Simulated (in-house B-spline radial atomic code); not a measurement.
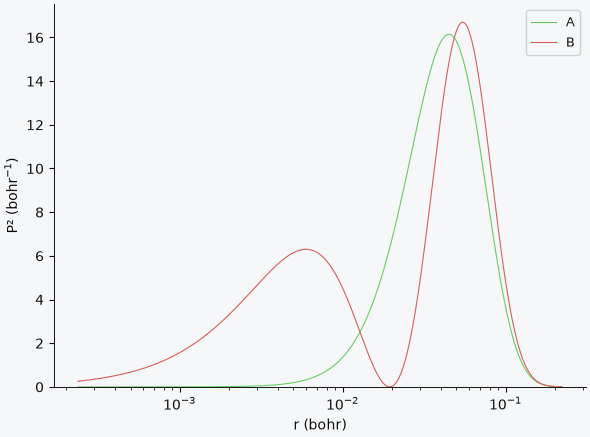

System: the Po⁷⁴⁺ ion, configuration [Ne]. Level of theory: scalar-relativistic (spin-free one-electron X2C) BP86, spin-polarised, spherical fractional occupations, Fermi nucleus, basis-set limit. Computed with an in-house B-spline radial code. Radial functions and radii carry no picture-change correction.

The plot shows the radial probability densities P² of 2p and 2s.

### Which curve belongs to which orbital?

A is 2p; B is 2s. 2p: outer maximum at 0.0450 bohr, ⟨r⟩ = 0.0578 bohr, 0 nodes, eigenvalue −21.25 keV; 2s: outer maximum at 0.0546 bohr, ⟨r⟩ = 0.0635 bohr, 1 node, eigenvalue −23.57 keV.

The run behind this took 0.12 s on one thread (processor not recorded).
